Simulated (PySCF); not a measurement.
## Two runs on C₆H₈

System: C₆H₈ (1,4-cyclohexadiene), SMILES C1=CCC=CC1.
Method of the first run: GIAO PBE0/STO-3G NMR shielding, non-relativistic, gas phase (PySCF 2.14.0).

The geometry comes from this level: PBE0-D3(BJ)/def2-SVP. Text and figures count atoms from 1; the logs count them from 0 in places.

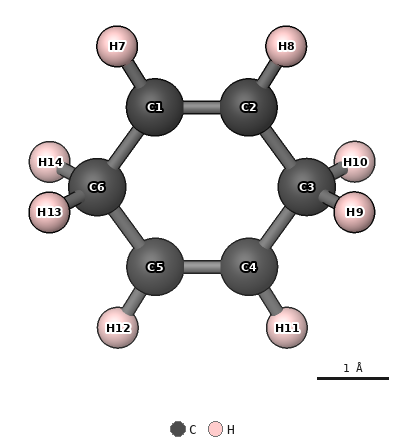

The structure (ball-and-stick view, seen at an oblique angle; atoms are numbered from 1 in the order of the input).

### Input file, the first run
```
{"job": {"kind": "nmr", "xc": "PBE0", "basis": "STO-3G", "pop": true}, "charge": 0, "multiplicity": 1}
C     -0.357414     1.359570    -0.178320
C      0.940430     1.044365    -0.169213
C      1.452276    -0.351649     0.009755
C      0.357414    -1.359571     0.178320
C     -0.940430    -1.044365     0.169212
C     -1.452276     0.351649    -0.009755
H     -0.656718     2.403941    -0.315378
H      1.686901     1.834871    -0.299030
H      2.138011    -0.392844     0.878518
H      2.091067    -0.631464    -0.850704
H      0.656718    -2.403941     0.315376
H     -1.686901    -1.834871     0.299028
H     -2.091065     0.631464     0.850706
H     -2.138012     0.392844    -0.878516
```

The first line tells a small driver script what to run in PySCF; the rest is the geometry in Å.

Hardware: 1 CPU thread, shared host.

### Output (the first run)
```
coarse grid: 11480 points
cycle   1  E = -230.3457266518  dE =  8.432e-01  |g| = 1.815e-01  |ddm| = 4.910e+00
cycle   2  E = -230.3543006241  dE = -8.574e-03  |g| = 1.042e-01  |ddm| = 4.530e-01
cycle   3  E = -230.3581873721  dE = -3.887e-03  |g| = 7.718e-03  |ddm| = 1.682e-01
cycle   4  E = -230.3582062402  dE = -1.887e-05  |g| = 2.861e-03  |ddm| = 1.414e-02
cycle   5  E = -230.3582085682  dE = -2.328e-06  |g| = 4.185e-04  |ddm| = 3.755e-03
final grid: 110224 points
cycle   6  E = -230.3372803971  dE = -7.491e-06  |g| = 3.019e-03  |ddm| = 1.254e-02
cycle   7  E = -230.3372815972  dE = -1.200e-06  |g| = 2.451e-03  |ddm| = 7.654e-03
cycle   8  E = -230.3372834223  dE = -1.825e-06  |g| = 6.334e-04  |ddm| = 3.599e-03
cycle   9  E = -230.3372835416  dE = -1.193e-07  |g| = 5.105e-05  |ddm| = 7.829e-04
cycle  10  E = -230.3372835424  dE = -7.350e-10  |g| = 1.219e-05  |ddm| = 7.785e-05
converged SCF energy = -230.3372835424

GIAO shielding tensors (ppm)
atom      isotropic    diamagn.    paramagn.     s11        s22        s33       span
  0 C      126.662     252.488    -125.826     37.017    132.803    210.166    173.148
  1 C      126.656     252.444    -125.788     37.107    132.697    210.164    173.057
  2 C      207.298     243.704     -36.406    193.832    213.871    214.192     20.359
  3 C      126.662     252.488    -125.827     37.017    132.803    210.166    173.148
  4 C      126.656     252.444    -125.788     37.107    132.697    210.164    173.057
  5 C      207.298     243.704     -36.406    193.832    213.871    214.192     20.359
  6 H       27.172      30.468      -3.296     24.529     27.426     29.561      5.032
  7 H       27.179      30.469      -3.290     24.518     27.443     29.576      5.058
  8 H       30.781      29.628       1.153     25.699     27.557     39.087     13.388
  9 H       30.781      29.629       1.153     25.700     27.556     39.089     13.389
 10 H       27.172      30.468      -3.296     24.529     27.426     29.561      5.032
 11 H       27.179      30.469      -3.290     24.518     27.443     29.576      5.059
 12 H       30.781      29.629       1.153     25.700     27.556     39.089     13.389
 13 H       30.781      29.628       1.153     25.699     27.557     39.087     13.388
```

The second run used a changed input.

### The two runs side by side

| quantity | the first run | the second run |
| --- | --- | --- |
| outcome | converged | converged |
| total energy (hartree) | −230.337284 | −233.127592 |
| HOMO (eV) | −4.83 | −6.36 |
| LUMO (eV) | 3.75 | 0.85 |
| dipole moment (D) | 0.00 | 0.00 |
| shielding of C1 (ppm) | 126.7 | 73.3 |
| shielding of C2 (ppm) | 126.7 | 73.3 |
| shielding of C3 (ppm) | 207.3 | 166.9 |
| shielding of C4 (ppm) | 126.7 | 73.3 |
| shielding of C5 (ppm) | 126.7 | 73.3 |
| shielding of C6 (ppm) | 207.3 | 166.9 |
| shielding of H10 (ppm) | 30.8 | 29.4 |
| SCF iterations | 10 | 11 |
| basis functions | 38 | 100 |
| wall time (shared host) | 6.1 s | 12 s |

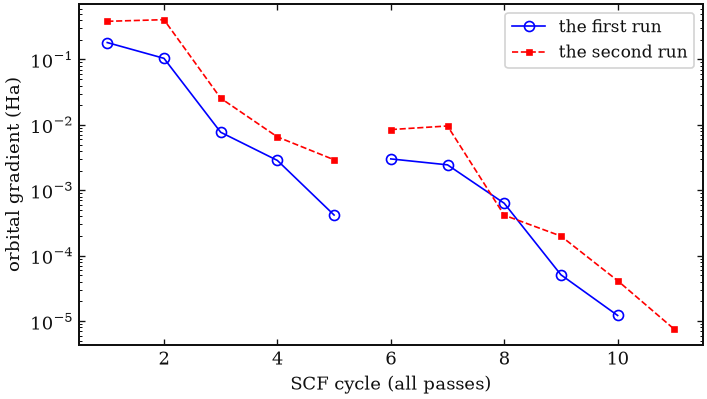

Convergence of the two runs: orbital gradient against the SCF cycle. A break in a curve parts two SCF passes (coarse and final grid). The first run takes 10 cycles in all, and the second run takes 11.

Which change of the input explains these differences?

The change (lines with − go, lines with + come):
```diff
-"basis": "STO-3G"
+"basis": "6-31G*"
```

The total energy of the second run is 1750.9 kcal/mol lower, which measures the change of settings and not a stability. The HOMO goes from −4.83 to −6.36 eV. The LUMO goes from 3.75 to 0.85 eV. Of all shieldings, the largest change is that of C1, C2, C4 and C5, by −53.4 ppm. The SCF takes 11 iterations against 10. The basis functions go from 38 to 100.

### Output (the second run)
```
coarse grid: 11480 points
cycle   1  E = -233.1380687157  dE =  7.596e-01  |g| = 3.835e-01  |ddm| = 3.430e+00
cycle   2  E = -233.1356055588  dE =  2.463e-03  |g| = 4.062e-01  |ddm| = 9.422e-01
cycle   3  E = -233.1807172150  dE = -4.511e-02  |g| = 2.559e-02  |ddm| = 5.424e-01
cycle   4  E = -233.1808594936  dE = -1.423e-04  |g| = 6.554e-03  |ddm| = 3.758e-02
cycle   5  E = -233.1808678836  dE = -8.390e-06  |g| = 2.930e-03  |ddm| = 9.299e-03
final grid: 110224 points
cycle   6  E = -233.1275723512  dE = -2.354e-05  |g| = 8.481e-03  |ddm| = 2.290e-02
cycle   7  E = -233.1275678893  dE =  4.462e-06  |g| = 9.625e-03  |ddm| = 1.849e-02
cycle   8  E = -233.1275918512  dE = -2.396e-05  |g| = 4.166e-04  |ddm| = 9.877e-03
cycle   9  E = -233.1275918832  dE = -3.196e-08  |g| = 1.996e-04  |ddm| = 5.161e-04
cycle  10  E = -233.1275918927  dE = -9.559e-09  |g| = 4.152e-05  |ddm| = 1.940e-04
cycle  11  E = -233.1275918931  dE = -4.169e-10  |g| = 7.499e-06  |ddm| = 4.621e-05
converged SCF energy = -233.1275918931

GIAO shielding tensors (ppm)
atom      isotropic    diamagn.    paramagn.     s11        s22        s33       span
  0 C       73.281     252.593    -179.312    -29.580     80.040    169.382    198.962
  1 C       73.276     252.548    -179.273    -29.505     79.955    169.377    198.882
  2 C      166.911     248.547     -81.636    148.132    175.274    177.327     29.194
  3 C       73.281     252.593    -179.312    -29.580     80.040    169.382    198.962
  4 C       73.276     252.548    -179.273    -29.505     79.955    169.377    198.882
  5 C      166.911     248.547     -81.636    148.132    175.275    177.327     29.194
  6 H       26.305      28.905      -2.600     24.445     26.043     28.427      3.982
  7 H       26.312      28.904      -2.592     24.435     26.061     28.440      4.005
  8 H       29.383      29.238       0.145     25.752     27.887     34.509      8.757
  9 H       29.381      29.238       0.144     25.751     27.884     34.510      8.759
 10 H       26.305      28.905      -2.600     24.445     26.043     28.427      3.982
 11 H       26.312      28.904      -2.592     24.435     26.061     28.440      4.005
 12 H       29.381      29.238       0.144     25.751     27.884     34.510      8.759
 13 H       29.383      29.238       0.145     25.752     27.887     34.509      8.757
```
